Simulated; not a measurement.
# BiAs (buckled honeycomb monolayer): band edges against the vacuum level

Wanted: ionisation potential and electron affinity of BiAs (buckled honeycomb monolayer) from density functionals and G0W0.

Main program and level: unnamed code; density functionals and G0W0, plane waves, PAW, Coulomb interaction cut off across the vacuum.

### 1. Set-up

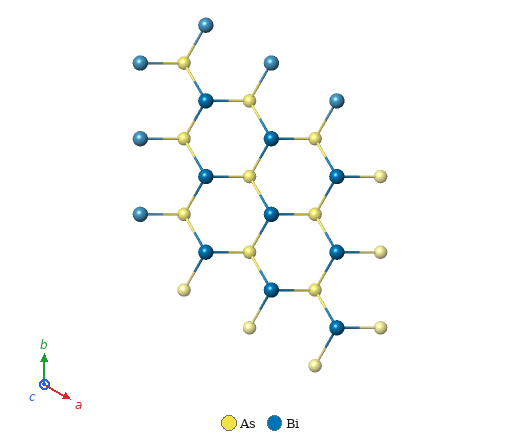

Start, viewed from above; arsenic yellow, bismuth blue. 3×3×1 cells are drawn. Some periodic images of atoms are drawn too.

The cell holds 2 atoms: 1 As and 1 Bi. Cell: a = 3.930 Å, b = 3.930 Å, c = 26.300 Å, α = 90.0°, β = 90.0°, γ = 120.0°. Vacuum lies along c.

The structure was relaxed with PBEsol. The runs that relaxed it are not among those shown. Spin-orbit coupling is left out unless a step names it. The Coulomb interaction is cut off across the vacuum.

### 2. PBEsol, 6×6×1 mesh

Levels along a band path, at the cheap level, show where the edges lie and whether the meshes to come will hold them.

This step: DFT, PBEsol, plane waves, PAW; PAW set soft_1.

Contents of input.yaml:

```yaml
crystal:
  lattice:
    - [3.9304314177, 0.0, 0.0]
    - [-1.9652157088, 3.4038534556, 0.0]
    - [0.0, 0.0, 26.3]
  atoms:
    - { symbol: As, position: [0.3333333333, 0.6666666667, 0.4706278333] }
    - { symbol: Bi, position: [0.6666666667, 0.3333333333, 0.5293721667] }
  periodic: [true, true, false]
kpoints:
  mp_grid: { grid: [6, 6, 1] }
  band_path:
    path:
      - [0, 0, 0]
      - [0.5, 0, 0]
      - [0.3333333333333, 0.3333333333333, 0]
      - [0, 0, 0]
    npoints: 10
hamiltonian:
  xc: pbesol
  pseudopotentials: { kind: paw, paw: { folder: soft_1 }, xc_functional: pbe }
scf:
  occupations: { method: fermi_dirac, width: 0.02 }
  n_extra_bands: 4
output:
  eigenvalues: true
  forces: true
  stress: true
  write_density: true
  write_potential: true
  elf: true
  volumetric_format: npy
```

Started as:

```sh
$ dft run input.yaml --threads 4 --pin off --max-ram 17510MiB --backend cpu --events-out ev --progress --plain --runs-dir out
```

Numbers of over 12 decimals in the logs are rounded to 6 here.

The log of the run:

```text
scf.n_extra_bands = 4 over 15 filled bands (N_el = 30.0): the run solves 19 bands
Engine: dft, x86_64-unknown-linux-gnu
Pseudopotentials: kind: paw
Pseudopotential: As, paw, valence charge 15, recommended cutoff 420 eV (normal), soft_1/As.paw
Pseudopotential: Bi, paw, valence charge 15, recommended cutoff 420 eV (normal), soft_1/Bi.paw
Functional definition: PBEsol
  exchange = pbesol_x
  correlation = pbesol_c
Crystal: 2 atoms, lattice volume = 351.858 Å³
Basis set: ecut = 420 eV, 6951 PW (Γ), exchange–correlation on 54×54×360 points (8 copies of the dense FFT grid, shifted against one another)
Bands: 19, of which v1, the nominal top of the filled ones, is band 15 counted from 1 (14 counted from 0)
Symmetry: 6 space group operations
Space group: P3m1 (ITA 156), of the structure as read, at distance tolerance 7.1e-5 Å
k-points: 7 of 36 (time reversal used)
Non-local potential: As, projectors of the file, l = 0: 2, l = 1: 2, l = 2: 3, l = 3: 1
Non-local potential: Bi, projectors of the file, l = 0: 2, l = 1: 2, l = 2: 2, l = 3: 1
PAW form: soft (Blöchl's): semilocal exchange-correlation on the pseudo side does not see the compensation charge
PAW frozen core: As, regenerated for the run's functional, and the local potential with it (the file was generated under x = pbe(κ = 0.804, μ = 0.219515), c = pbe(β = 0.066725))
PAW frozen core: Bi, regenerated for the run's functional, and the local potential with it (the file was generated under x = pbe(κ = 0.804, μ = 0.219515), c = pbe(β = 0.066725))
PAW one-centre angular grid: As, 590 points (default); XC on 64 Gauss nodes
PAW one-centre angular grid: Bi, 590 points (default); XC on 64 Gauss nodes
Initial density: superposition of atomic densities (neutral atoms: chi_scale 0, normalization atom)
Initial wavefunctions: pseudopotential atomic-orbital guess
Functional: x = pbesol(κ = 0.804, μ = 0.123457), c = pbesol(β = 0.046)
SCF iter   1: F=—  HF=-17057.313429 eV  |F-HF|=—  |Δ(HF+E_count)|=         —  Δρ=1.10e-2  dr2=1.63e0  ethr=3.10e-3  ⟨swp⟩=13.6  Hψ=1126  notcnv=0
preconditioner: auto → none  [insulator: Δε(μ)=1.420 eV  Ē_g=9.041 eV  σ=0.020 eV  W_gap=1.00  n_scr=14 (ndim 8)  ℏωp=6.3 eV  f_vac=0.769  D(μ)=0.00/eV (n_scr^D=0)  ε∞_Penn≈1.5]
SCF iter   2: F=—  HF=-17058.738603 eV  |F-HF|=—  |Δ(HF+E_count)|=    1.43e0  Δρ=1.88e-2  dr2=1.63e1  ethr=3.10e-3  ⟨swp⟩=5.4  Hψ=388  notcnv=0  recentre
SCF iter   3: F=—  HF=-17057.143208 eV  |F-HF|=—  |Δ(HF+E_count)|=    1.60e0  Δρ=6.87e-3  dr2=4.49e-1  ethr=3.10e-3  ⟨swp⟩=4.6  Hψ=458  notcnv=0
SCF iter   4: F=—  HF=-17057.082773 eV  |F-HF|=—  |Δ(HF+E_count)|=   6.04e-2  Δρ=3.31e-3  dr2=3.16e-2  ethr=1.50e-3  ⟨swp⟩=3.0  Hψ=211  notcnv=0
SCF iter   5: F=—  HF=-17057.076843 eV  |F-HF|=—  |Δ(HF+E_count)|=   5.93e-3  Δρ=3.90e-4  dr2=2.29e-3  ethr=1.05e-4  ⟨swp⟩=4.4  Hψ=272  notcnv=0
SCF iter   6: F=—  HF=-17057.076432 eV  |F-HF|=—  |Δ(HF+E_count)|=   4.11e-4  Δρ=2.30e-4  dr2=8.05e-5  ethr=7.64e-6  ⟨swp⟩=3.1  Hψ=263  notcnv=0
SCF iter   7: F=—  HF=-17057.076459 eV  |F-HF|=—  |Δ(HF+E_count)|=   2.68e-5  Δρ=8.31e-5  dr2=1.13e-5  ethr=2.68e-7  ⟨swp⟩=2.7  Hψ=272  notcnv=0
SCF iter   8: F=—  HF=-17057.076463 eV  |F-HF|=—  |Δ(HF+E_count)|=   4.13e-6  Δρ=1.32e-5  dr2=6.93e-7  ethr=3.76e-8  ⟨swp⟩=2.9  Hψ=241  notcnv=0
SCF iter   9: F=—  HF=-17057.076463 eV  |F-HF|=—  |Δ(HF+E_count)|=   3.33e-8  Δρ=3.77e-6  dr2=1.02e-7  ethr=3.33e-10  ⟨swp⟩=18.9  Hψ=1308  notcnv=0
SCF iter  10: F=-17057.076463 eV  HF=-17057.076463 eV  |F-HF|=2.44e-10  |Δ(HF+E_count)|=   6.74e-9  Δρ=5.51e-7  dr2=1.54e-9  ethr=3.33e-10  ⟨swp⟩=11.6  Hψ=903  notcnv=0
SCF 1 converged in 10 iterations: F = -17057.076463 eV  dr2 = 1.54e-9
[...]
NSCF: frozen V_eff on 31 k-points
SCF converged after 10 iterations
Free energy (F): -17057.076463 eV
Harris-Foulkes:  -17057.076463 eV  (|F-HF|=2.44e-10)
Internal energy: -17057.076463 eV  (E = F + TS)
E sigma→0 (E₀):  -17057.076463 eV
Fermi energy:    -4.203141 eV
--- Per-component energies (eV) ---
  E_band       = -768.431548
  E_kinetic    = 350.995886
  E_local      = -37045.641732  (includes V_loc(G=0)·N_el)
  E_nonlocal   = 18.478308
  E_hartree    = 18259.933583
  E_xc         = -218.948672
  E_vxc        = -202.698647  (∫ρ·V_xc dr)
  E_paw        = -12480.953305  (= ΣΔE_a)
  E_vpaw       = -409.434793  (= ΣTr[D̂ρ^β])
  E_aug_tail   = 0.000205  (compensation charges beyond the density's cutoff)
  E_ewald      = 14058.003040
  E_core_change = 1.056224  (= ΣΔE_core)
  E_smearing   = -0.000000  (= −TS)
  E_closure    = -0.000000  (closes the sum)
  Σ components = -17057.076463   (vs F -17057.076463, Δ=0.00e0)
--- Forces (eV/Å), atoms counted from 1 ---
  atom   1  As    -0.00000000     0.00000000    -0.00426026
  atom   2  Bi     0.00000000     0.00000000     0.00426252
  max |Σ_I F_I| component: 2.26e-6 eV/Å
--- 2D stress c σ (N/m, compression-positive) ---
        0.009783      -0.000000       0.000000
       -0.000000       0.009783       0.000000
        0.000000       0.000000       0.000000
  P = ½ c Tr σ = 0.0098 N/m
--- Band table (eV; the first three rows and the last of 7) ---
  k-point 0: bands = [... 11 lower, -12.5389, -5.4841, -4.7689, -4.7689, -3.6510, -1.4671, -1.4671, -0.7593]
  k-point 1: bands = [... 11 lower, -12.5989, -6.7059, -5.3841, -5.3180, -3.0379, -1.5828 (-1.5828°), -1.0388, -0.3206]
  k-point 2: bands = [... 11 lower, -13.1745, -8.0513, -6.0885, -5.7855, -3.5323, -1.5205, -0.7854, 0.4917]
  k-point 6: bands = [... 11 lower, -14.5921, -8.5582, -6.8718, -6.7284, -3.1695, -1.3249, -0.7135, 2.2115]
  ° read free of the cell's end (the report's vacuum.weakly_bound_levels)
```

Wall time 2.1 s (4 threads of Intel Xeon 6975P-C (Granite Rapids), shared host); peak memory 0.63 GiB.

Reading the cycles: dr2 is the Hartree energy of the density residual (eV), the measure of convergence; HF is the Harris–Foulkes estimate of the energy, which meets the free energy F at convergence.

Numbers from this step:

```
filled bands                    : 15
gap                             : 1.118 eV
valence top at                  : Γ
conduction bottom at            : Γ
least direct gap                : 1.118 eV
cell height                     : 26.3 Å
thickness between outer atoms   : 1.545 Å
ionisation potential (top face) : 4.297 eV
electron affinity (top face)    : 3.179 eV
```

The gap is direct, at Γ.

The planar mean of the electrostatic potential energy by height above the sheet's middle:

| height above the sheet's middle (Å) | planar mean of the electrostatic potential energy (eV) |
| --- | --- |
| -6 | 0.471 |
| -4 | 0.466 |
| -2 | -0.695 |
| 0 | -10.7 |
| 2 | -2.56 |
| 4 | -0.486 |
| 6 | -0.471 |

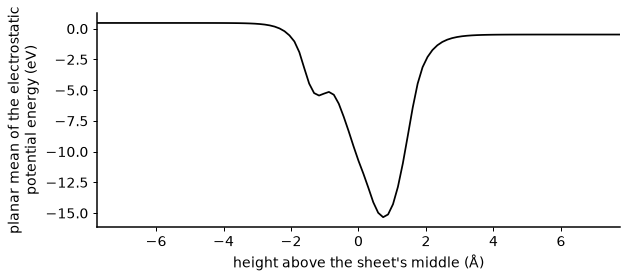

Planar mean of the electrostatic potential energy, plotted against height above the sheet's middle.

### 3. r2SCAN, 6×6×1 mesh

r2SCAN sits between gradient functionals and hybrids in what it does to gaps, at little more than semilocal cost.

This step: DFT, r2SCAN, plane waves, PAW; PAW set soft_1.

input.yaml, the sections that differ from step 2:

```yaml
kpoints:
  mp_grid: { grid: [6, 6, 1] }
  band_path:
    path: [[0.0, 0.0, 0.0], [0.5, 0.0, 0.0], [0.3333333333, 0.3333333333, 0.0]]
    npoints: 1
hamiltonian:
  xc: r2scan
  pseudopotentials: { kind: paw, paw: { folder: soft_1 } }
scf:
  occupations: { method: fixed }
  n_extra_bands: 4
# crystal, output: as in step 2
```

The log of the run:

```text
[...]
Crystal: 2 atoms, lattice volume = 351.858 Å³
Basis set: ecut = 500 eV, 8945 PW (Γ), exchange–correlation on 120×120×768 points (64 copies of the dense FFT grid, shifted against one another)
Bands: 19, of which v1, the nominal top of the filled ones, is band 15 counted from 1 (14 counted from 0)
Symmetry: 6 space group operations
[...]
k-points: 7 of 36 (time reversal used)
[...]
SCF iter   1: F=—  HF=-17277.853901 eV  |F-HF|=—  |Δ(HF+E_count)|=         —  Δρ=1.15e-2  dr2=1.92e0  dr2_τ=1.18e-2  ethr=3.10e-3  ⟨swp⟩=6.6  Hψ=740  notcnv=0  defer=10
[...]
SCF iter   9: F=-17277.685552 eV  HF=-17277.685552 eV  |F-HF|=1.19e-9  |Δ(HF+E_count)|=   6.10e-8  Δρ=1.20e-6  dr2=5.00e-9  dr2_τ=9.35e-11  ethr=3.33e-10  ⟨swp⟩=24.3  Hψ=1638  notcnv=0
SCF 1 converged in 9 iterations: F = -17277.685552 eV  dr2 = 5.00e-9
[...]
NSCF: frozen V_eff on 3 k-points
[...]
Internal energy: -17277.685552 eV  (E = F + TS)
E sigma→0 (E₀):  -17277.685552 eV
Fermi energy:    -4.946471 eV
[...]
--- Forces (eV/Å), atoms counted from 1 ---
  atom   1  As    -0.00000000     0.00000000     0.03138181
  atom   2  Bi     0.00000000     0.00000000    -0.03134488
  max |Σ_I F_I| component: 3.69e-5 eV/Å
--- 2D stress c σ (N/m, compression-positive) ---
        0.475189      -0.000000       0.000000
       -0.000000       0.475189       0.000000
        0.000000       0.000000       0.000000
  P = ½ c Tr σ = 0.4752 N/m
--- Band table (eV; the first three rows and the last of 7) ---
  k-point 0: bands = [... 11 lower, -12.8826, -5.6485, -4.9465, -4.9465, -3.4290, -1.3975, -1.3975, -0.5667]
  k-point 1: bands = [... 11 lower, -12.9419, -6.8857, -5.5594, -5.5115, -2.8946, -1.3783 (-1.3783°), -0.9532, -0.1364]
  k-point 2: bands = [... 11 lower, -13.5511, -8.2905, -6.3115, -5.9601, -3.4037, -1.3114, -0.6735, 0.7372]
  k-point 6: bands = [... 11 lower, -15.1032, -8.7946, -7.0810, -6.9553, -3.0547, -1.1356, -0.5383, 2.5931]
  ° read free of the cell's end (the report's vacuum.weakly_bound_levels)
[key lines of the parts left out:]
SCF converged after 9 iterations
Free energy (F): -17277.685552 eV
```

Elapsed: 3.5 s, on 4 threads; peak memory 1.2 GiB; 13 s of CPU time.

This step gave:

| Quantity | Value |
| --- | --- |
| gap | 1.517 eV |
| valence top at | Γ |
| conduction bottom at | Γ |
| least direct gap | 1.517 eV |
| cell height | 26.30 Å |
| thickness between outer atoms | 1.545 Å |
| ionisation potential (top face) | 4.404 eV |
| electron affinity (top face) | 2.886 eV |

The gap stands +0.40 eV against PBEsol.

### 4. HSE06, 3×3×1 mesh

The screened hybrid is the usual rung above semilocal functionals: a quarter of exact exchange, cut off beyond a few ångström.

This step: DFT, HSE06, plane waves, PAW; PAW set soft_1.

Changes to input.yaml since step 3:

```diff
@@ -10,3 +10,3 @@
 kpoints:
-  mp_grid: { grid: [6, 6, 1] }
+  mp_grid: { grid: [3, 3, 1] }
   band_path:
@@ -15,3 +15,3 @@
 hamiltonian:
-  xc: r2scan
+  xc: hse06
   pseudopotentials: { kind: paw, paw: { folder: soft_1 } }
@@ -20,6 +20,5 @@
   n_extra_bands: 4
+  convergence: { dr2_threshold: 1.0e-10 }
 output:
   eigenvalues: true
-  forces: true
-  stress: true
   write_density: true
```

The log of the run:

```text
[...]
davidson cushion auto → on  (no smearing: the cushion is to keep the highest requested band from converging to the state above it; pin scf.eigensolver.cushion to override)
Crystal: 2 atoms, lattice volume = 351.858 Å³
Basis set: ecut = 420 eV, 6951 PW (Γ)
Bands: 19, of which v1, the nominal top of the filled ones, is band 15 counted from 1 (14 counted from 0)
Symmetry: 6 space group operations
[...]
k-points: 3 of 9 (time reversal used)
[...]
Internal energy: -17259.492610 eV  (E = F + TS)
E sigma→0 (E₀):  -17259.492610 eV
Fermi energy:    -4.915990 eV
[...]
--- Band table (eV) ---
  k-point 0: bands = [... 11 lower, -13.2280, -5.6093, -4.9160, -4.9160, -3.0706, -0.8880, -0.8880, -0.7289]
  k-point 1: bands = [... 11 lower, -13.9201, -8.4341, -6.3455, -5.9612, -3.0613, -0.9554, -0.1519, 0.5921]
  k-point 2: bands = [... 11 lower, -15.6065, -8.9603, -7.1806, -7.0094, -2.6972, -0.7422, -0.1058, 2.5283]
  the weakly bound empty levels are not read free of the cell's end (exact_exchange)
[key lines of the parts left out:]
Free energy (F): -17259.492610 eV
```

Wall time 12 s (4 threads); peak memory 1 GiB; 40 s of CPU time.

Numbers from this step:

| Property | Result |
| --- | --- |
| gap | 1.845 eV |
| valence top at | Γ |
| conduction bottom at | Γ |
| least direct gap | 1.845 eV |
| ionisation potential (top face) | 4.400 eV |
| electron affinity (top face) | 2.554 eV |

The gap stands +0.73 eV against PBEsol.

### 5. PBE0, 3×3×1 mesh

PBE0 keeps its quarter of exact exchange at all distances, which suits crystals with ε∞ near 4 best.

This step: DFT, PBE0, plane waves, PAW; PAW set soft_1.

input.yaml, the sections that differ from step 4:

```yaml
hamiltonian:
  xc: pbe0
  pseudopotentials: { kind: paw, paw: { folder: soft_1 } }
scf:
  occupations: { method: fixed }
  n_extra_bands: 4
output:
  eigenvalues: true
# crystal, kpoints: as in step 4
```

The log of the run:

```text
[...]
Crystal: 2 atoms, lattice volume = 351.858 Å³
Basis set: ecut = 420 eV, 6951 PW (Γ)
Bands: 19, of which v1, the nominal top of the filled ones, is band 15 counted from 1 (14 counted from 0)
Symmetry: 6 space group operations
[...]
k-points: 3 of 9 (time reversal used)
[...]
Internal energy: -17256.359076 eV  (E = F + TS)
E sigma→0 (E₀):  -17256.359076 eV
Fermi energy:    -5.271072 eV
[...]
--- Band table (eV) ---
  k-point 0: bands = [... 11 lower, -13.6451, -5.9482, -5.2711, -5.2711, -2.7284, -0.5457, -0.5281, -0.5281]
  k-point 1: bands = [... 11 lower, -14.3341, -8.8237, -6.7136, -6.3196, -2.7218, -0.5989, 0.2159, 0.8130]
  k-point 2: bands = [... 11 lower, -16.0353, -9.3508, -7.5582, -7.3820, -2.3576, -0.3785, 0.2634, 2.8559]
  the weakly bound empty levels are not read free of the cell's end (exact_exchange)
[key lines of the parts left out:]
Free energy (F): -17256.359076 eV
```

The job ended after 11 s (4 threads; peak memory 1 GiB).

This step gave:

- gap: 2.543 eV
- valence top at: Γ
- conduction bottom at: Γ
- least direct gap: 2.543 eV
- ionisation potential (top face): 4.753 eV
- electron affinity (top face): 2.211 eV

The gap stands +1.42 eV against PBEsol.

### 6. G0W0@PBEsol, 127 bands, 6×6×1 mesh

Now the one-shot GW correction: screening in the RPA, then the self-energy of the levels asked for. This step takes PAW set soft_1 files.

This step: G0W0 on PBEsol, plane waves, PAW; PAW set soft_1.

Contents of input.yaml:

```yaml
crystal:
  lattice:
    - [3.9304314177, 0.0, 0.0]
    - [-1.9652157088, 3.4038534556, 0.0]
    - [0.0, 0.0, 26.3]
  atoms:
    - { symbol: As, position: [0.3333333333, 0.6666666667, 0.4706278333] }
    - { symbol: Bi, position: [0.6666666667, 0.3333333333, 0.5293721667] }
  periodic: [true, true, false]
kpoints:
  mp_grid: { grid: [6, 6, 1] }
hamiltonian:
  xc: pbesol
  pseudopotentials: { kind: paw, paw: { folder: soft_1 }, xc_functional: pbe }
scf:
  occupations: { method: fixed }
gw:
  n_empty_bands: 112
  ecut_chi: 27.0
  qp_bands: [v2, c2]
  qp_kpoints: band_edges
  screening: { model: contour_deformation }
```

The log of the run:

```text
[...]
Crystal: 2 atoms, lattice volume = 351.858 Å³
Basis set: ecut = 420 eV, 6951 PW (Γ)
Bands: 19, of which v1, the nominal top of the filled ones, is band 15 counted from 1 (14 counted from 0)
Symmetry: 6 space group operations
[...]
k-points: 7 of 36 (time reversal used)
[...]
1    17     -1.5826    -8.1423    -3.1454   -11.9820  0.7023    -0.8359    -0.8882  root
[...]
6    14     -6.8717   -14.9848     2.2177   -12.7530  0.6403    -6.8858    -6.8858  root
     6    15     -6.7282   -14.9004     2.0491   -12.8121  0.6625    -6.7676    -6.7674  root
     6    16     -3.1694    -7.4370    -2.8622   -10.8483  0.7017    -2.5932    -2.6203  root
     6    17     -1.3247    -7.3814    -3.5227   -11.5135  0.6622    -0.6885    -0.7153  root
[key lines of the parts left out:]
SCF converged after 10 iterations
Free energy (F): -17057.076472 eV
Fermi energy:    -4.768718 eV
```

Run time: 11 s. Hardware: 4 threads; peak memory 1.2 GiB; 41 s of CPU time.

This step gave:

```
bands summed                                 : 127
plane waves in the screening matrix          : 125
G0W0 gap on the mesh                         : 1.569 eV
k of the valence top                         : 0, 0, 0
k of the conduction bottom                   : 0, 0.3333, 0
starting gap on the mesh                     : 1.118 eV
least direct G0W0 gap on the computed points : 1.604 eV
```

The gap on the mesh goes from 1.12 eV to 1.57 eV, a correction of +0.45 eV, though a band edge has moved to another state.

### 7. G0W0@PBEsol, 332 bands, 6×6×1 mesh

Bands and screening cutoff are moved together, since each hides the error of the other.

Changes to input.yaml since step 6:

```diff
@@ -17,4 +17,4 @@
 gw:
-  n_empty_bands: 112
-  ecut_chi: 27.0
+  n_empty_bands: 317
+  ecut_chi: 54.0
   qp_bands: [v2, c2]
```

The log of the run:

```text
[...]
Crystal: 2 atoms, lattice volume = 351.858 Å³
Basis set: ecut = 420 eV, 6951 PW (Γ)
Bands: 19, of which v1, the nominal top of the filled ones, is band 15 counted from 1 (14 counted from 0)
Symmetry: 6 space group operations
[...]
k-points: 7 of 36 (time reversal used)
[...]
1    17     -1.5826    -8.1423    -3.3642   -11.9820  0.7070    -1.0824    -1.1069  root
[...]
6    14     -6.8717   -14.9848     1.9781   -12.7530  0.6340    -7.1320    -7.1254  root
     6    15     -6.7282   -14.9004     1.7909   -12.8121  0.6585    -7.0332    -7.0255  root
     6    16     -3.1694    -7.4370    -3.0324   -10.8483  0.6990    -2.7796    -2.7905  root
     6    17     -1.3247    -7.3814    -3.7327   -11.5135  0.6538    -0.9127    -0.9254  root
[key lines of the parts left out:]
SCF converged after 10 iterations
Free energy (F): -17057.076472 eV
Fermi energy:    -4.768718 eV
```

Wall time 46 s (4 threads); peak memory 3 GiB; 2.9 min of CPU time.

This step gave:

```yaml
bands_summed: 332
plane_waves_in_the_screening_matrix: 337
g0w0_gap_on_the_mesh: 1.739 eV
k_of_the_valence_top: 0, 0, 0
k_of_the_conduction_bottom: 0, 0.3333, 0
starting_gap_on_the_mesh: 1.118 eV
least_direct_g0w0_gap_on_the_computed_points: 1.755 eV
```

Against the run with 6×6×1 mesh, 112 empty bands, screening to 27 eV, PAW set soft_1 files, the gap moves by +0.17 eV.

[end of part 1 of 2]

[Paths, hosts, dates, memory and timing lines, banners, echoed tables and standing remarks are left out of the program output.]

[Logs are printed without paths, hosts, clocks, repeated set-up lines and the standing remarks that a program may print on its own settings, such as how far it seeks lower states.]

[Runs of the session that timed out or met a known fault of the program may be left out.]

[Cells called generated may have been cut or substituted from an entry of the Crystallography Open Database or the Materials Project.]

[Hosts, paths, dates, database ids (printed as entryN), source tags and the programs' standing remarks are cut or masked in the printed files.]
